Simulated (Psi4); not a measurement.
# Excited-state calculation, with input and output: BeF$_{2}$

- system: BeF$_{2}$
- method: TDA (B3LYP)/def2-SVP, RKS (Psi4 1.11)

The geometry comes from this level: GFN2-xTB.

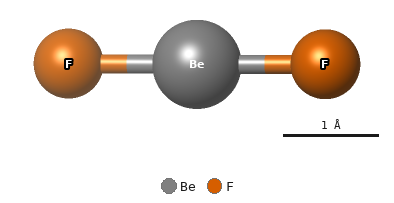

The structure as given in the input (ball-and-stick view, seen at a tilt). Sticks mark near contacts.

The input (input.in):
```python
memory 1600 MB

molecule {
  0 1
  Be    -0.002860    -0.001640    -0.000220
  F     -0.015000    -0.019520     1.368760
  F      0.017860     0.021150    -1.368540
  symmetry c1
}

set {
  basis def2-SVP
  reference rks
  puream true
  scf_type pk
  dft_radial_points 35
  dft_spherical_points 110
  save_jk true
}

from psi4.driver.procrouting.response.scf_response import tdscf_excitations
energy_value, wavefunction = energy("b3lyp", return_wfn=True)
states = tdscf_excitations(wavefunction, states=4, tda=True)
print_variables()
```

Launch command:
```bash
psi4 -i input.in -o input.out -n 1
```

Log:
```
Psi4 1.11 release

   => Loading Basis Set <=

    Name: DEF2-SVP
    Role: ORBITAL
    Keyword: BASIS

         ---------------------------------------------------------
                                   SCF
                              RKS Reference
                        1 Threads,   1525 MiB Core
         ---------------------------------------------------------

  ==> Geometry <==

    Molecular point group: c1
    Full point group: Cs

    Geometry (in Angstrom), charge = 0, multiplicity = 1:

       Center              X                  Y                   Z               Mass
    ------------   -----------------  -----------------  -----------------  -----------------
         BE           0.003995193946    -0.000266741466    -0.000000000000     9.012183065000
         F            0.023416971491     1.368746081322    -0.000000000000    18.998403162730
         F           -0.025312152834    -1.368619548429     0.000000000000    18.998403162730

  Running in c1 symmetry.

  Rotational constants: A =  94528.51085  B =      0.23676  C =      0.23676 [cm^-1]
  Rotational constants: A = 2833893461.98885  B =   7097.85087  C =   7097.83309 [MHz]
  Nuclear repulsion =   43.489081223985366

  Charge       = 0
  Multiplicity = 1
  Electrons    = 22
  Nalpha       = 11
  Nbeta        = 11

  ==> Algorithm <==

  SCF Algorithm Type is PK.
  DIIS enabled.
  MOM disabled.
  Fractional occupation disabled.
  Guess Type is SAD.
  Energy threshold   = 1.00e-06
  Density threshold  = 1.00e-06
  Integral threshold = 1.00e-12

  ==> Primary Basis <==

  Basis Set: DEF2-SVP
    Blend: DEF2-SVP
    Number of shells: 17
    Number of basis functions: 37
    Number of Cartesian functions: 39
    Spherical Harmonics?: true
    Max angular momentum: 2

  ==> DFT Potential <==

   => LibXC <=

    Version 7.1.2

   => Composite Functional: B3LYP <=

    B3LYP Hyb-GGA Exchange-Correlation Functional

    Deriv               =              1
    GGA                 =           TRUE
    Meta                =          FALSE

    Exchange Hybrid     =           TRUE
    MP2 Hybrid          =          FALSE

   => Exchange Functionals <=

    0.0800   Slater exchange
    0.7200         Becke 88

   => Exact (HF) Exchange <=

    0.2000               HF

   => Correlation Functionals <=

    0.1900   Vosko, Wilk & Nusair (VWN5_RPA)
    0.8100   Lee, Yang & Parr

   => LibXC Density Thresholds  <==

    XC_HYB_GGA_XC_B3LYP:  1.00E-15

   => Molecular Quadrature <=

    Radial Scheme          =       TREUTLER
    Pruning Scheme         =           NONE
    Nuclear Scheme         =       TREUTLER

    Blocking Scheme        =         OCTREE
    BS radius alpha        =              1
    Pruning alpha          =              1
    Radial Points          =             35
    Spherical Points       =            110
    Total Points           =          11350
    Total Blocks           =            122
    Max Points             =            243
    Max Functions          =             36
    Weights Tolerance      =       1.00E-15

  ==> Integral Setup <==

  Using in-core PK algorithm.
   Calculation information:
      Number of atoms:                   3
      Number of AO shells:              17
      Number of primitives:             35
      Number of atomic orbitals:        39
      Number of basis functions:        37

      Integral cutoff                 1.00e-12
      Number of threads:                 1

  Performing in-core PK
  Using 494912 doubles for integral storage.
  We computed 10717 shell quartets total.
  Whereas there are 11781 unique shell quartets.

  ==> DiskJK: Disk-Based J/K Matrices <==

    J tasked:                  Yes
    K tasked:                  Yes
    wK tasked:                  No
    Memory [MiB]:             1133
    Schwarz Cutoff:          1E-12

  Cached 100.0% of DFT collocation blocks in 0.011 [GiB].

  Minimum eigenvalue in the overlap matrix is 2.2934813986E-02.
  Reciprocal condition number of the overlap matrix is 7.8111078611E-03.
    Using symmetric orthogonalization.

  ==> Pre-Iterations <==

  SCF Guess: Superposition of Atomic Densities via on-the-fly atomic UHF (no occupation information).

   -------------------------
    Irrep   Nso     Nmo
   -------------------------
     A         37      37
   -------------------------
    Total      37      37
   -------------------------

  ==> Iterations <==

                        Total Energy        Delta E     RMS |[F,P]|

   @RKS iter SAD:  -213.68985733191496   -2.13690e+02   0.00000e+00
   @RKS iter   1:  -214.26035503104882   -5.70498e-01   1.85358e-02 ADIIS/DIIS
   @RKS iter   2:  -213.95790810624902    3.02447e-01   3.20743e-02 ADIIS/DIIS
   @RKS iter   3:  -214.41443543883074   -4.56527e-01   1.81350e-03 ADIIS/DIIS
   @RKS iter   4:  -214.41570648673584   -1.27105e-03   1.37501e-04 ADIIS/DIIS
   @RKS iter   5:  -214.41571371847618   -7.23174e-06   3.50918e-05 DIIS
   @RKS iter   6:  -214.41571423863667   -5.20160e-07   7.15019e-06 DIIS
   @RKS iter   7:  -214.41571426012212   -2.14854e-08   1.56007e-06 DIIS
   @RKS iter   8:  -214.41571426115249   -1.03037e-09   6.47141e-08 DIIS
  Energy and wave function converged.

  ==> Post-Iterations <==

   Electrons on quadrature grid:
      Ntotal   =   22.0011315728 ; deviation = 1.132e-03

    Orbital Energies [Eh]
    ---------------------

    Doubly Occupied:

       1A    -24.671015     2A    -24.670842     3A     -4.096960
       4A     -1.152473     5A     -1.143704     6A     -0.478850
       7A     -0.467201     8A     -0.441147     9A     -0.441147
      10A     -0.411311    11A     -0.411310

    Virtual:

      12A     -0.029726    13A      0.031005    14A      0.031013
      15A      0.111217    16A      0.199608    17A      0.199715
      18A      0.205798    19A      0.669016    20A      1.117023
      21A      1.117028    22A      1.197486    23A      1.302687
      24A      1.302690    25A      1.316533    26A      1.622886
      27A      1.941608    28A      3.023177    29A      3.023177
      30A      3.040566    31A      3.060816    32A      3.060969
      33A      3.065764    34A      3.065916    35A      3.122466
      36A      3.122475    37A      3.714025

    Final Occupation by Irrep:
              A
    DOCC [    11 ]
    NA   [    11 ]
    NB   [    11 ]

  @RKS Final Energy:  -214.41571426115249

   => Energetics <=

    Nuclear Repulsion Energy =             43.4890812239853659
    One-Electron Energy =                -385.1637677662579904
    Two-Electron Energy =                 146.5896281399735699
    DFT Exchange-Correlation Energy =     -19.3306558588534152
    Empirical Dispersion Energy =           0.0000000000000000
    VV10 Nonlocal Energy =                  0.0000000000000000
    Total Energy =                       -214.4157142611524876

Computation Completed

Properties will be evaluated at   0.000000,   0.000000,   0.000000 [a0]

Properties computed using the SCF density matrix

 Multipole Moments:

 ------------------------------------------------------------------------------------
     Multipole            Electronic (a.u.)      Nuclear  (a.u.)        Total (a.u.)
 ------------------------------------------------------------------------------------

 L = 1.  Multiply by 2.5417464519 to convert [e a0] to [Debye]
 Dipole X            :          0.0119040           -0.0020331            0.0098709
 Dipole Y            :         -0.0009617            0.0001357           -0.0008260
 Dipole Z            :         -0.0000000            0.0000000           -0.0000000
 Magnitude           :                                                    0.0099054

 ------------------------------------------------------------------------------------

	total time  =          1 seconds =       0.02 minutes

******************************************************************************************
**********                               WARNING                                **********
**********       The names of excited state variables changed between 1.5       **********
**********     and 1.6. For a quick solution, remove the symmetry specifier     **********
**********   from the variable name. For full details, see 'Notes on Psivars'   **********
**********                        in the documentation.                         **********
******************************************************************************************

         ---------------------------------------------------------
                         TDSCF excitation energies
         ---------------------------------------------------------

  ==> Options <==

     Residual threshold  : 1.0000e-04
     Initial guess       : denominators
     Reference           : RHF
     Solver type         : TDA (Davidson)

  ==> Requested Excitations <==

      4 singlet states with A symmetry

  ==> Seeking the lowest 4 singlet states with A symmetry

                         Generalized Davidson Solver

  ==> Options <==

    Max number of iterations        = 60
    Eigenvector tolerance           = 1.0000e-04
    Max number of expansion vectors = 800

  => Iterations <=
                           Max[D[value]]     Max[|R|]   # vectors
  DavidsonSolver iter   1:   3.68945e-01  3.19271e-02     16
  DavidsonSolver iter   2:   1.19886e-03  6.51939e-03     20
  DavidsonSolver iter   3:   1.60155e-05  3.85207e-04     24
  DavidsonSolver iter   4:   9.54890e-08  6.69952e-05     28      Converged

******************************************************************************************
**********                               WARNING                                **********
**********  Length-gauge rotatory strengths are **NOT** gauge-origin invariant  **********
******************************************************************************************

                                    Excitation Energy         Total Energy        Oscillator Strength             Rotatory Strength
     #   Sym: GS->ES (Trans)        au              eV              au          au (length)    au (velocity)    au (length)    au (velocity)
    ---- -------------------- --------------- --------------- --------------- --------------- --------------- --------------- ---------------
     1        A->A (1 A)       0.33323         9.06760        -214.08249       0.0000          0.0000          0.0000          0.0000
     2        A->A (1 A)       0.33323         9.06768        -214.08248       0.0000          0.0000         -0.0000         -0.0000
     3        A->A (1 A)       0.36814         10.01762       -214.04757       0.1459          0.1318          0.0000          0.0000
     4        A->A (1 A)       0.36814         10.01772       -214.04757       0.1459          0.1318         -0.0000         -0.0000

Contributing excitations
Only contributions with abs(coeff) > 1.00e-01 will be printed:

Excited State    1 (1 A):   0.33323 au   136.73 nm f = 0.0000
  Sums of squares: Xssq =  1.000000e+00
     10a  ->  12a     0.997698 (99.540%)

Excited State    2 (1 A):   0.33323 au   136.73 nm f = 0.0000
  Sums of squares: Xssq =  1.000000e+00
     11a  ->  12a     0.997689 (99.538%)

Excited State    3 (1 A):   0.36814 au   123.77 nm f = 0.1459
  Sums of squares: Xssq =  1.000000e+00
      8a  ->  12a     0.996550 (99.311%)

Excited State    4 (1 A):   0.36814 au   123.76 nm f = 0.1459
  Sums of squares: Xssq =  1.000000e+00
      9a  ->  12a    -0.996527 (99.307%)

******************************************************************************************
**********                               WARNING                                **********
**********       The names of excited state variables changed between 1.5       **********
**********     and 1.6. For a quick solution, remove the symmetry specifier     **********
**********   from the variable name. For full details, see 'Notes on Psivars'   **********
**********                        in the documentation.                         **********
******************************************************************************************

  Variable Map:
  ----------------------------------------------------------------------------
  "CURRENT ENERGY"              =>    -214.415714261152
  "CURRENT REFERENCE ENERGY"    =>    -214.415714261152
  "DD SOLVATION ENERGY"         =>       0.000000000000
  "DFT FUNCTIONAL TOTAL ENERGY" =>    -214.415714261152
  "DFT TOTAL ENERGY"            =>    -214.415714261152
  "DFT VV10 ENERGY"             =>       0.000000000000
  "DFT XC ENERGY"               =>     -19.330655858853
  "GRID ELECTRONS ALPHA"        =>      11.000565786421
  "GRID ELECTRONS BETA"         =>      11.000565786421
  "GRID ELECTRONS TOTAL"        =>      22.001131572843
  "NUCLEAR REPULSION ENERGY"    =>      43.489081223985
  "ONE-ELECTRON ENERGY"         =>    -385.163767766258
  "PCM POLARIZATION ENERGY"     =>       0.000000000000
  "PE ENERGY"                   =>       0.000000000000
  "SCF ITERATION ENERGY"        =>    -214.415714261152
  "SCF ITERATIONS"              =>       8.000000000000
  "SCF TOTAL ENERGY"            =>    -214.415714261152
  "TWO-ELECTRON ENERGY"         =>     146.589628139974
  "XC GRID RADIAL POINTS"       =>      35.000000000000
  "XC GRID SPHERICAL POINTS"    =>     110.000000000000
  "XC GRID TOTAL POINTS"        =>   11350.000000000000

  Array Variable Map:
  ----------------------------------------------------------------------------
  "CURRENT DIPOLE"              =>       0.009870891232 ... -0.000000000000 1 by 3
  "SCF DIPOLE"                  =>       0.009870891232 ... -0.000000000000 1 by 3
  "SCF TOTAL ENERGIES"          =>    -213.689857331915 ... -214.415714261152 1 by 9

    Psi4 run time: 0:00:01.74
```

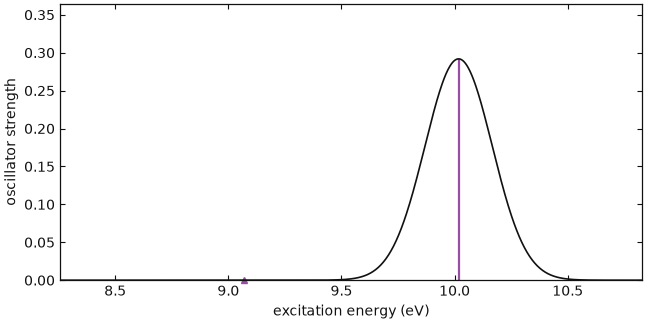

Computed excitations as sticks (degenerate states added up, dark ones marked on the axis), with a Gaussian envelope of 0.35 eV full width at half maximum, scaled to the tallest. Of the 4 states the lowest lies at 9.07 eV (f = 0.000); the strongest line is at 10.02 eV, or 124 nm (f = 0.292, summed over 2 states that lie within 0.004 eV).

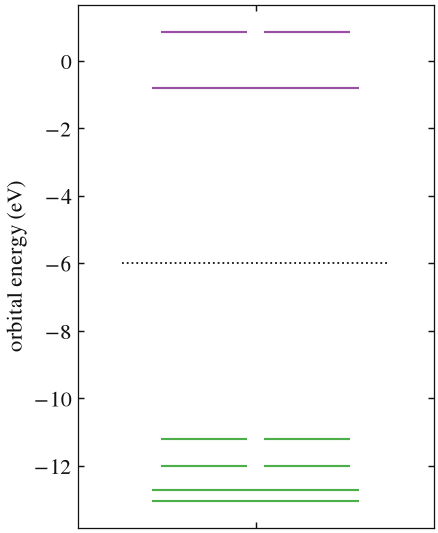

Orbital energies near the frontier; the dotted line parts filled from empty levels, and levels within 0.02 eV of each other stand side by side. Highest filled −11.19 eV, lowest empty −0.81 eV, 10.38 eV apart.

Summary:

```json
{"quantity": "outcome", "value": "converged"}
{"quantity": "total energy", "value": "−214.415714 hartree"}
{"quantity": "basis functions", "value": "37"}
{"quantity": "HOMO", "value": "−11.19 eV"}
{"quantity": "LUMO", "value": "−0.81 eV"}
{"quantity": "dipole moment", "value": "0.03 D"}
{"quantity": "lowest excitation", "value": "9.07 eV"}
{"quantity": "hardware", "value": "1 thread of AMD EPYC (Zen 3), 64 GiB of memory available, shared host"}
{"quantity": "wall time", "value": "3.3 s"}
{"quantity": "peak memory", "value": "0.2 GiB"}
```
